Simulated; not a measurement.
# GaP (h-MgO (five-fold) type): the dielectric function from several functionals

How does GaP (h-MgO (five-fold) type) absorb light if electrons and holes don't interact? The runs, in order: optics with PBE on 6×6×4; optics with r2SCAN on 6×6×4.

Program: an electronic-structure code. Level of theory: plane waves, PAW; no local fields, no excitons. These are calculated values, not measurements.

2 further runs of the same task are left out: 2 that didn't finish. Runs told in other sessions of the task aren't counted.

**1. Starting point**

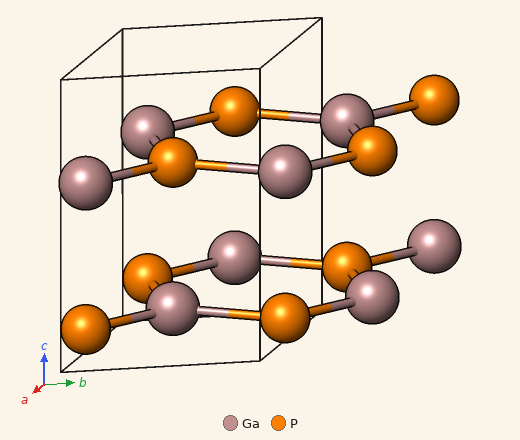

The starting structure, seen slightly off an axis (gallium pink, phosphorus orange). 2×2×1 cells are drawn.

As a file:

```xyz
4
Lattice="3.9933 0.0000 0.0000 -1.9967 3.4583 0.0000 0.0000 0.0000 5.9290" Properties=species:S:1:pos:R:3 pbc="T T T"
Ga    0.0000    2.3056    1.4822
Ga    1.9967    1.1528    4.4467
P     1.9967    1.1528    1.4822
P     0.0000    2.3056    4.4467
```

The cell was relaxed beforehand with r2SCAN; those runs aren't shown.

**2. Optics, PBE**

The input, input.yaml:

```yaml
crystal:
  lattice:
    - [3.9933436476, 0.0, 0.0]
    - [-1.9966718238, 3.4583370449, 0.0]
    - [0.0, 0.0, 5.9289527048]
  atoms:
    - { symbol: Ga, position: [0.3333333333, 0.6666666667, 0.25] }
    - { symbol: Ga, position: [0.6666666667, 0.3333333333, 0.75] }
    - { symbol: P, position: [0.6666666667, 0.3333333333, 0.25] }
    - { symbol: P, position: [0.3333333333, 0.6666666667, 0.75] }
kpoints:
  mp_grid: { grid: [6, 6, 4] }
hamiltonian:
  xc: pbe
scf:
  occupations: { method: fermi_dirac, width: 0.02 }
output:
  optics:
    e_range: [0, 12]
    de: 0.05
    sigma: 0.1
    bands: { spectra_wanted_up_to: 12 }
```

Launch:

```console
> dft run input.yaml --threads 4 --pin off --max-ram 3686MiB --backend cpu --events-out ev --progress --plain --runs-dir out
```

Standard output:

```text
Warning: RAYON_NUM_THREADS=4 ignored (pool sized by the plan → 4); use --threads N
Engine: dft, aarch64-unknown-linux-gnu
Pseudopotentials: kind: paw
Pseudopotential: Ga, paw, valence charge 13, recommended cutoff 420 eV (normal), Ga.paw
Pseudopotential: P, paw, valence charge 5, recommended cutoff 420 eV (normal), P.paw
Functional definition: PBE
  parameter kappa = 0.804
  parameter beta = 0.06672455060314922
  exchange = pbe_x(kappa = kappa, mu = beta*pi^2/3)
  correlation = pbe_c(beta = beta)
Crystal: 4 atoms, lattice volume = 81.881 Å³
Basis set: ecut = 420 eV, 1591 PW (Γ)
Bands: 22, of which v1, the nominal top of the filled ones, is band 18 counted from 1 (17 counted from 0)
Symmetry: 24 space group operations
Space group: P63/mmc (ITA 194), of the structure as read, at distance tolerance 4.3e-5 Å
k-points: 21 of 144
Non-local potential: Ga, projectors of the file, l = 0: 2, l = 1: 2, l = 2: 3, l = 3: 1
Non-local potential: P, projectors of the file, l = 0: 2, l = 1: 2, l = 2: 2
PAW form: soft (Blöchl's): semilocal exchange-correlation on the pseudo side does not see the compensation charge
PAW one-centre angular grid: Ga, 590 points (default); XC on 64 Gauss nodes
PAW one-centre angular grid: P, 110 points (default); XC on 64 Gauss nodes
Initial density: superposition of atomic densities (neutral atoms: chi_scale 0, normalization atom), corrected by the library's trained network
Initial wavefunctions: pseudopotential atomic-orbital guess
Functional: x = pbe(κ = 0.804, μ = 0.2195149727645171), c = pbe(β = 0.06672455060314922)
SCF iter   1: F=—  HF=-9077.649477 eV  |F-HF|=—  |Δ(HF+E_count)|=         —  Δρ=1.54e-3  dr2=9.30e-4  ethr=1.77e-3  ⟨swp⟩=7.0  Hψ=2376  notcnv=0
preconditioner: auto → Resta (q_TF=auto, 2.379 Å⁻¹)  ε∞=4.2  [insulator: Δε(μ)=0.153 eV  Ē_g=13.701 eV  σ=0.020 eV  W_gap=0.51  n_scr=22 (ndim 8)  ℏωp=24.6 eV  f_vac=0.030  D(μ)=0.36/eV (n_scr^D=0)  ε∞_Penn≈4.2]
SCF iter   2: F=—  HF=-9077.646825 eV  |F-HF|=—  |Δ(HF+E_count)|=   2.65e-3  Δρ=7.58e-4  dr2=3.55e-4  ethr=2.58e-6  ⟨swp⟩=2.7  Hψ=1121  notcnv=0
SCF iter   3: F=—  HF=-9077.646973 eV  |F-HF|=—  |Δ(HF+E_count)|=   1.47e-4  Δρ=4.53e-4  dr2=1.38e-4  ethr=9.86e-7  ⟨swp⟩=2.3  Hψ=807  notcnv=0
SCF iter   4: F=—  HF=-9077.647240 eV  |F-HF|=—  |Δ(HF+E_count)|=   2.67e-4  Δρ=1.71e-4  dr2=2.58e-5  ethr=3.84e-7  ⟨swp⟩=2.0  Hψ=636  notcnv=0
SCF iter   5: F=—  HF=-9077.647266 eV  |F-HF|=—  |Δ(HF+E_count)|=   2.57e-5  Δρ=7.91e-5  dr2=3.98e-6  ethr=7.16e-8  ⟨swp⟩=2.0  Hψ=636  notcnv=0
SCF iter   6: F=—  HF=-9077.647279 eV  |F-HF|=—  |Δ(HF+E_count)|=   1.35e-5  Δρ=1.33e-5  dr2=1.10e-7  ethr=1.11e-8  ⟨swp⟩=2.1  Hψ=850  notcnv=0
SCF iter   7: F=—  HF=-9077.647274 eV  |F-HF|=—  |Δ(HF+E_count)|=   4.90e-6  Δρ=2.18e-6  dr2=1.68e-9  ethr=3.06e-10  ⟨swp⟩=2.6  Hψ=868  notcnv=0
SCF iter   8: F=—  HF=-9077.647274 eV  |F-HF|=—  |Δ(HF+E_count)|=   3.39e-9  Δρ=1.21e-6  dr2=5.60e-10  ethr=4.65e-12  ⟨swp⟩=2.3  Hψ=855  notcnv=0
SCF iter   9: F=—  HF=-9077.647274 eV  |F-HF|=—  |Δ(HF+E_count)|=  3.24e-10  Δρ=4.47e-7  dr2=8.10e-11  ethr=1.56e-12  ⟨swp⟩=2.0  Hψ=709  notcnv=0
SCF iter  10: F=-9077.647274 eV  HF=-9077.647274 eV  |F-HF|=3.64e-12  |Δ(HF+E_count)|=  4.37e-11  Δρ=2.17e-8  dr2=3.38e-13  ethr=1.00e-12  ⟨swp⟩=2.9  Hψ=1764  notcnv=0
SCF 1 converged in 10 iterations: F = -9077.647274 eV  dr2 = 3.38e-13
NSCF: frozen V_eff on 21 k-points
Optics k sum: 0 of 21 k-points
[...]
output.optics: what the bands over the 45 summed would add to eps1, eps2 and the energy-loss function is held between a lower and an upper bound (7 Lanczos steps). eps1, eps2 and their loss function (loss_summed_bands) are given on every row as the summed bands alone make them. Along an axis, on a row where the two bounds hold the loss function to about 1 % of the greater of itself and 0.5 % of |1/eps|, its cell (loss_completed) is given, with the completed eps1 and eps2 that it is formed of (a cell that is left empty reads nan in the table and null in the record). The two bounds hold it so along every axis on all 240 rows up to 12.000 eV. The run works to bound the rows up to 12.000 eV and no higher ones: a peak of the loss function over that energy may be left empty with no warning. To have the run work for it, set output.optics.bands.spectra_wanted_up_to to a higher energy. perfect_screening_sum, loss_f_sum_n_eff and, beside carriers, perfect_screening_limit are those of loss_summed_bands: over the bounded function the two sums would run over rows that are not all bounded, and lack what the bands left out lay past the top of the energy grid. Bounded is said of the bands left out alone, which are those that the basis at basis.ecutwfc holds: it says nothing of that cutoff, of the k-point mesh, of what the sum inside its cells errs by (eps2_relative_error), of the factors of all_electron_strengths, nor of how far the SCF is converged. The bands left out are taken at the k-points, and what their mean over the points' cells stands off that by is in neither bound: the run's estimate of it, which the test of a row counts in, is 0.02 % of |eps| at the most among the values given; where the mean stood off by over 0.5 % the points' spread read 0.1 to 3 times that
SCF converged after 10 iterations
Free energy (F): -9077.647274 eV
Harris-Foulkes:  -9077.647274 eV  (|F-HF|=3.64e-12)
Internal energy: -9077.646845 eV  (E = F + TS)
E sigma→0 (E₀):  -9077.647059 eV
Entropy (-TS):   -0.000430 eV (-0.107 meV/atom)
Fermi energy:    7.479399 eV
--- Per-component energies (eV) ---
  E_band       = -124.370254
  E_kinetic    = 371.382828
  E_local      = -4411.949999  (includes V_loc(G=0)·N_el)
  E_nonlocal   = 918.253163
  E_hartree    = 2036.769700
  E_xc         = -260.581821
  E_vxc        = -236.726234  (∫ρ·V_xc dr)
  E_paw        = -5117.226771  (= ΣΔE_a)
  E_vpaw       = -838.869177  (= ΣTr[D̂ρ^β])
  E_aug_tail   = -0.000244  (compensation charges beyond the density's cutoff)
  E_ewald      = -2614.293701
  E_smearing   = -0.000430  (= −TS)
  E_closure    = 0.000000  (closes the sum)
  Σ components = -9077.647274   (vs F -9077.647274, Δ=0.00e0)
--- Band table (eV; the first three rows and the last of 21) ---
  k-point 0: bands = ["-7.9489", "-7.8536", "-7.8222", "-7.8222", "-7.8221", "-7.8221", "-7.7502", "-7.7502", "-7.7189", "-7.7189", "-5.3977", "-3.2754", "2.0029", "5.1410", "5.1410", "6.1685", "6.3738", "6.3738", "8.1678", "8.6375", "10.3336", "10.3336"]
  k-point 1: bands = ["-7.9345", "-7.8670", "-7.8237", "-7.8237", "-7.8233", "-7.8233", "-7.7442", "-7.7442", "-7.7224", "-7.7224", "-5.1819", "-3.7466", "2.8659", "5.2957", "5.2957", "6.1628", "6.1628", "6.4733", "6.6455", "9.0360", "10.4561", "10.4561"]
  k-point 2: bands = ["-7.9003", "-7.9003", "-7.8247", "-7.8247", "-7.8247", "-7.8247", "-7.7321", "-7.7321", "-7.7321", "-7.7321", "-4.5718", "-4.5718", "4.7266", "4.7266", "5.7013", "5.7013", "5.7013", "5.7013", "7.4788", "7.4788", "10.9004", "10.9004"]
  k-point 20: bands = ["-7.8791", "-7.8791", "-7.8077", "-7.8077", "-7.7786", "-7.7786", "-7.7451", "-7.7451", "-7.7435", "-7.7435", "-2.7016", "-2.7016", "-0.0110", "-0.0110", "2.8100", "2.8100", "6.9700", "6.9700", "9.3094", "9.3094", "12.2576", "12.2576"]
```

Run time: 63 s. Hardware: 4 threads of Arm Neoverse V1, shared host; peak memory 0.82 GiB.

optics.tsv begins:

```
# eps2_relative_error = 0.0012
# drude_weight_relative_error = 0.0115
# drude_damping_ev = 0e0
# drude_plasma_energy_squared_ev2(xx yy zz xy xz yz) = 9.519798 9.519798 6.105215 0.000000 0.000000 0.000000
# drude_plasma_energy_ev(xx yy zz) = 3.085417 3.085417 2.470873
# f_sum_n_eff(xx yy zz) = 16.437708 16.437708 16.150155 of n_electrons = 36.000000
# n_bands = 45
# n_bands_set_by = photon_energy
# valid_up_to_ev = 19.992587
```

The dielectric function from optics.tsv (yy equals xx), one row in 6 (narrow peaks fall between the rows):

```csv
E (eV),ε₂ xx,ε₂ zz,ε₁ xx,ε₁ zz
0.05,9.46,19.14,-3781.00,-2394.40
0.35,1.17,2.26,-67.01,-34.80
0.65,0.72,1.64,-9.98,3.88
0.95,0.95,1.74,2.60,12.87
1.25,1.31,1.79,7.61,17.16
1.55,1.60,1.40,10.28,21.62
1.85,1.25,1.23,12.70,29.12
2.15,2.68,7.71,17.38,49.84
2.45,10.14,72.41,18.92,41.21
2.75,13.32,57.41,14.72,-9.85
3.05,12.80,32.42,12.97,-19.64
3.35,13.05,20.26,14.00,-17.91
3.65,19.26,13.33,16.43,-16.27
3.95,23.15,8.29,4.90,-13.02
4.25,22.38,5.64,4.46,-10.40
4.55,20.43,3.95,-7.75,-8.27
4.85,11.57,2.86,-5.96,-6.51
5.15,11.21,2.16,-0.79,-5.05
5.45,12.80,1.72,-3.93,-3.83
5.75,10.89,1.39,-6.21,-2.78
6.05,8.19,1.20,-6.20,-1.78
6.35,7.10,1.20,-5.75,-0.71
6.65,5.99,1.56,-5.52,0.54
6.95,5.08,4.11,-5.14,0.58
7.25,4.44,2.90,-4.81,0.25
7.55,3.82,3.77,-4.79,0.76
7.85,2.94,4.90,-4.37,-0.38
8.15,2.55,4.43,-3.83,-1.13
8.45,2.26,3.95,-3.53,-1.64
8.75,1.91,3.47,-3.29,-2.07
9.05,1.63,2.89,-3.02,-1.99
9.35,1.38,2.56,-2.71,-1.91
9.65,1.18,2.37,-2.48,-2.08
9.95,1.00,1.90,-2.19,-2.04
10.25,0.90,1.55,-1.97,-1.82
10.55,0.80,1.27,-1.74,-1.67
10.85,0.74,1.12,-1.54,-1.42
11.15,0.77,1.03,-1.39,-1.26
11.45,0.68,0.97,-1.33,-1.13
11.75,0.59,0.85,-1.22,-1.04
```

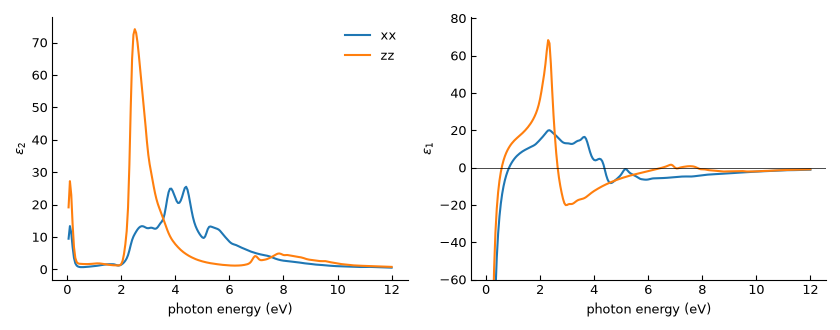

ε₂ and ε₁ against photon energy, from the bands summed. The free carriers drive ε₁ far below the frame at low energy.

Tallest peaks of ε₂ (mean of the periodic axes): 32.1 at 2.55 eV, 20.0 at 3.80 eV, 18.6 at 4.40 eV. The bands are partly filled, so the low end hangs on the mesh and the damping.

**3. Optics, r2SCAN**

input.yaml: that of step 2 with these lines changed.

```diff
@@ -13,3 +13,3 @@
 hamiltonian:
-  xc: pbe
+  xc: r2scan
 scf:
```

Launch:

```console
> dft run input.yaml --threads 4 --pin off --max-ram 3686MiB --backend cpu --events-out ev --progress --plain --runs-dir out
```

Standard output:

```text
Warning: RAYON_NUM_THREADS=4 ignored (pool sized by the plan → 4); use --threads N
Engine: dft, aarch64-unknown-linux-gnu
Pseudopotentials: kind: paw
Pseudopotential: Ga, paw, valence charge 13, recommended cutoff 500 eV (meta_gga), Ga.paw
Pseudopotential: P, paw, valence charge 5, recommended cutoff 500 eV (meta_gga), P.paw
Functional definition: r2SCAN
  parameter k0 = 0.174
  parameter k1 = 0.065
  parameter a1 = 4.9479
  exchange = r2scan_x(k0 = k0, k1 = k1, a1 = a1)
  correlation = r2scan_c
Crystal: 4 atoms, lattice volume = 81.881 Å³
Basis set: ecut = 500 eV, 2079 PW (Γ), exchange–correlation on 120×120×180 points (64 copies of the dense FFT grid, shifted against one another)
Bands: 22, of which v1, the nominal top of the filled ones, is band 18 counted from 1 (17 counted from 0)
Symmetry: 24 space group operations
Space group: P63/mmc (ITA 194), of the structure as read, at distance tolerance 4.3e-5 Å
k-points: 21 of 144
Non-local potential: Ga, projectors of the file, l = 0: 2, l = 1: 2, l = 2: 3, l = 3: 1
Non-local potential: P, projectors of the file, l = 0: 2, l = 1: 2, l = 2: 2
PAW form: soft (Blöchl's): semilocal exchange-correlation on the pseudo side does not see the compensation charge
PAW frozen core: Ga, regenerated for the run's functional (the file was generated under x = pbe(κ = 0.804, μ = 0.2195149727645171), c = pbe(β = 0.06672455060314922))
PAW frozen core: P, regenerated for the run's functional (the file was generated under x = pbe(κ = 0.804, μ = 0.2195149727645171), c = pbe(β = 0.06672455060314922))
PAW one-centre angular grid: Ga, 590 points (default); XC on 160 Gauss nodes
PAW one-centre angular grid: P, 302 points (default); XC on 160 Gauss nodes
Initial density: superposition of atomic densities (neutral atoms: chi_scale 0, normalization atom), corrected by the library's trained network
Initial wavefunctions: pseudopotential atomic-orbital guess
Functional: x = r2scan, c = r2scan; τ floored in thin density (d = 2e-4 eV/Å³)
SCF iter   1: F=—  HF=-9099.316399 eV  |F-HF|=—  |Δ(HF+E_count)|=         —  Δρ=9.10e-3  dr2=2.80e-2  dr2_τ=1.38e-2  ethr=1.77e-3  ⟨swp⟩=6.8  Hψ=2389  notcnv=0
preconditioner: auto → Resta (q_TF=auto, 2.379 Å⁻¹)  ε∞=3.9  [insulator: Δε(μ)=0.196 eV  Ē_g=14.502 eV  σ=0.020 eV  W_gap=0.58  n_scr=22 (ndim 8)  ℏωp=24.6 eV  f_vac=0.031  D(μ)=0.45/eV (n_scr^D=0)  ε∞_Penn≈3.9]
SCF iter   2: F=—  HF=-9099.338397 eV  |F-HF|=—  |Δ(HF+E_count)|=   2.20e-2  Δρ=2.78e-3  dr2=3.85e-3  dr2_τ=1.37e-4  ethr=7.77e-5  ⟨swp⟩=3.0  Hψ=1158  notcnv=0
preconditioner: auto → LDOS  [insulator: Δε(μ)=0.222 eV  Ē_g=14.341 eV  σ=0.020 eV  W_gap=0.71  n_scr=22 (ndim 8)  ℏωp=24.6 eV  f_vac=0.033  D(μ)=0.57/eV (n_scr^D=2)  ε∞_Penn≈3.9  β→1.0]
SCF iter   3: F=—  HF=-9099.338504 eV  |F-HF|=—  |Δ(HF+E_count)|=   1.07e-4  Δρ=1.44e-3  dr2=7.58e-4  dr2_τ=5.53e-6  ethr=1.07e-5  ⟨swp⟩=2.0  Hψ=924  notcnv=0
SCF iter   4: F=—  HF=-9099.338622 eV  |F-HF|=—  |Δ(HF+E_count)|=   1.18e-4  Δρ=3.13e-4  dr2=4.56e-5  dr2_τ=1.45e-6  ethr=2.11e-6  ⟨swp⟩=2.8  Hψ=869  notcnv=0
SCF iter   5: F=—  HF=-9099.338627 eV  |F-HF|=—  |Δ(HF+E_count)|=   5.28e-6  Δρ=5.72e-5  dr2=1.15e-6  dr2_τ=2.23e-8  ethr=1.27e-7  ⟨swp⟩=2.0  Hψ=617  notcnv=0
SCF iter   6: F=—  HF=-9099.338625 eV  |F-HF|=—  |Δ(HF+E_count)|=   2.56e-6  Δρ=9.32e-6  dr2=9.49e-8  dr2_τ=2.20e-9  ethr=3.21e-9  ⟨swp⟩=2.1  Hψ=851  notcnv=0
SCF iter   7: F=—  HF=-9099.338625 eV  |F-HF|=—  |Δ(HF+E_count)|=   3.48e-8  Δρ=1.11e-6  dr2=9.65e-10  dr2_τ=4.86e-11  ethr=2.64e-10  ⟨swp⟩=2.0  Hψ=635  notcnv=0
SCF iter   8: F=-9099.338625 eV  HF=-9099.338625 eV  |F-HF|=3.64e-12  |Δ(HF+E_count)|=  3.64e-10  Δρ=1.02e-7  dr2=8.44e-12  dr2_τ=2.63e-13  ethr=1.00e-12  ⟨swp⟩=3.0  Hψ=2000  notcnv=0
SCF 1 converged in 8 iterations: F = -9099.338625 eV  dr2 = 8.44e-12
NSCF: frozen V_eff on 21 k-points
Optics k sum: 0 of 21 k-points
[...]
output.optics: what the bands over the 45 summed would add to eps1, eps2 and the energy-loss function is held between a lower and an upper bound (7 Lanczos steps). eps1, eps2 and their loss function (loss_summed_bands) are given on every row as the summed bands alone make them. Along an axis, on a row where the two bounds hold the loss function to about 1 % of the greater of itself and 0.5 % of |1/eps|, its cell (loss_completed) is given, with the completed eps1 and eps2 that it is formed of (a cell that is left empty reads nan in the table and null in the record). The two bounds hold it so along every axis on all 240 rows up to 12.000 eV. The run works to bound the rows up to 12.000 eV and no higher ones: a peak of the loss function over that energy may be left empty with no warning. To have the run work for it, set output.optics.bands.spectra_wanted_up_to to a higher energy. perfect_screening_sum, loss_f_sum_n_eff and, beside carriers, perfect_screening_limit are those of loss_summed_bands: over the bounded function the two sums would run over rows that are not all bounded, and lack what the bands left out lay past the top of the energy grid. Bounded is said of the bands left out alone, which are those that the basis at basis.ecutwfc holds: it says nothing of that cutoff, of the k-point mesh, of what the sum inside its cells errs by (eps2_relative_error), of the factors of all_electron_strengths, nor of how far the SCF is converged. The bands left out are taken at the k-points, and what their mean over the points' cells stands off that by is in neither bound: the run's estimate of it, which the test of a row counts in, is 0.03 % of |eps| at the most among the values given; where the mean stood off by over 0.5 % the points' spread read 0.1 to 3 times that
SCF converged after 8 iterations
Free energy (F): -9099.338625 eV
Harris-Foulkes:  -9099.338625 eV  (|F-HF|=3.64e-12)
Internal energy: -9099.337756 eV  (E = F + TS)
E sigma→0 (E₀):  -9099.338190 eV
Entropy (-TS):   -0.000868 eV (-0.217 meV/atom)
Fermi energy:    7.605392 eV
--- Per-component energies (eV) ---
  E_band       = -143.443342
  E_kinetic    = 369.794527
  E_local      = -4416.047572  (includes V_loc(G=0)·N_el)
  E_nonlocal   = 921.569653
  E_hartree    = 2042.214697
  E_xc         = -240.788315
  E_vxc        = -247.888041  (∫ρ·V_xc dr)
  E_paw        = -5160.299136  (= ΣΔE_a)
  E_vpaw       = -867.192345  (= ΣTr[D̂ρ^β])
  E_aug_tail   = -0.000085  (compensation charges beyond the density's cutoff)
  E_vtau       = 11.891050  (kinetic-family band-sum trace: ∫τ·v_τ [+ j·A + Jᵃ·Aᵃ] dr)
  E_ewald      = -2614.293701
  E_core_change = -1.487824  (= ΣΔE_core)
  E_smearing   = -0.000868  (= −TS)
  E_closure    = 0.000000  (closes the sum)
  Σ components = -9099.338625   (vs F -9099.338625, Δ=0.00e0)
--- Band table (eV; the first three rows and the last of 21) ---
  k-point 0: bands = ["-8.6430", "-8.5394", "-8.4880", "-8.4880", "-8.4876", "-8.4876", "-8.4178", "-8.4178", "-8.3857", "-8.3857", "-6.0915", "-3.8608", "1.6500", "4.8811", "4.8811", "6.1667", "6.1667", "6.2667", "8.0574", "9.0043", "10.4298", "10.4298"]
  k-point 1: bands = ["-8.6274", "-8.5541", "-8.4893", "-8.4893", "-8.4892", "-8.4892", "-8.4115", "-8.4115", "-8.3893", "-8.3893", "-5.8647", "-4.3565", "2.5590", "5.0425", "5.0425", "5.9465", "5.9465", "6.5844", "6.5873", "9.2437", "10.5579", "10.5579"]
  k-point 2: bands = ["-8.5903", "-8.5903", "-8.4906", "-8.4906", "-8.4906", "-8.4906", "-8.3991", "-8.3991", "-8.3991", "-8.3991", "-5.2237", "-5.2237", "4.5309", "4.5309", "5.4654", "5.4654", "5.4654", "5.4654", "7.6228", "7.6228", "11.0204", "11.0204"]
  k-point 20: bands = ["-8.5522", "-8.5522", "-8.4858", "-8.4858", "-8.4401", "-8.4401", "-8.4142", "-8.4142", "-8.4108", "-8.4108", "-3.2944", "-3.2944", "-0.3791", "-0.3791", "2.4716", "2.4716", "6.7913", "6.7913", "9.4448", "9.4448", "12.5642", "12.5642"]
```

Wall time 82 s (4 threads of Arm Neoverse V1, shared host); peak memory 0.89 GiB.

optics.tsv begins:

```
# eps2_relative_error = 0.0011
# drude_weight_relative_error = 0.0315
# drude_damping_ev = 0e0
# drude_plasma_energy_squared_ev2(xx yy zz xy xz yz) = 7.457534 7.457534 5.000269 0.000000 0.000000 0.000000
# drude_plasma_energy_ev(xx yy zz) = 2.730849 2.730849 2.236128
# f_sum_n_eff(xx yy zz) = 17.250103 17.250103 16.934241 of n_electrons = 36.000000
# n_bands = 45
# n_bands_set_by = photon_energy
# valid_up_to_ev = 20.343579
```

The dielectric function from optics.tsv (yy equals xx), one row in 15 (narrow peaks fall between the rows):

```
E (eV)  ε₂ xx  ε₂ zz     ε₁ xx     ε₁ zz
  0.05  11.67  17.63  -2956.10  -1960.50
  0.80   0.40   0.96     -0.54      8.26
  1.55   1.14   1.21      9.29     16.96
  2.30   1.37   1.53     14.80     33.46
  3.05  11.71  53.31     13.41     -6.73
  3.80  11.89  16.19     14.31    -14.81
  4.55  18.27   6.00      3.96     -9.78
  5.30  10.58   2.68     -4.15     -5.54
  6.05  11.15   1.53     -5.59     -2.78
  6.80   6.82   1.26     -5.32     -0.40
  7.55   4.63   2.77     -4.62     -0.34
  8.30   2.98   4.67     -4.11     -0.02
  9.05   2.14   3.60     -3.25     -1.61
  9.80   1.43   2.54     -2.64     -1.86
 10.55   0.98   1.83     -2.02     -1.89
 11.30   0.76   1.15     -1.53     -1.40
```

Tallest peaks of ε₂ (mean of the periodic axes): 18.2 at 0.10 eV, 29.6 at 2.85 eV, 19.3 at 4.15 eV. The bands are partly filled, so the low end hangs on the mesh and the damping.

**4. The levels side by side**

```csv
level,mesh,tallest peak of ε₂,time
PBE,6×6×4,32.1 at 2.55 eV,63 s
r2SCAN,6×6×4,29.6 at 2.85 eV,82 s
```

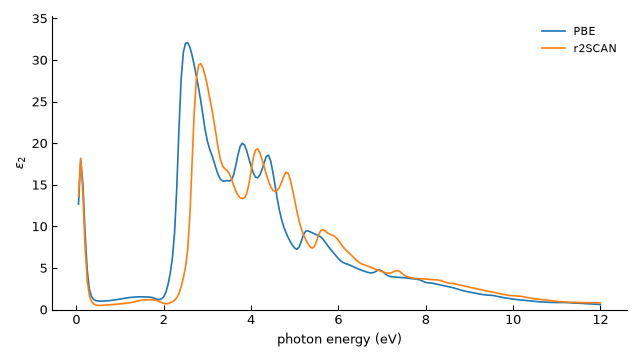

ε₂ by level, mean of the periodic axes.

**5. Results**

| quantity | value |
| --- | --- |
| tallest peak of ε₂, PBE | 32.1 at 2.55 eV |
| tallest peak of ε₂, r2SCAN | 29.6 at 2.85 eV |

**Reading.** The bands overlap (by 1.1 to 1.2 eV on the mesh), so no ε∞ is quoted there; free carriers add a Drude term, which without damping shows in ε₁ alone. For such bands the peaks and the Drude weight on a 6×6×4 mesh aren't converged.
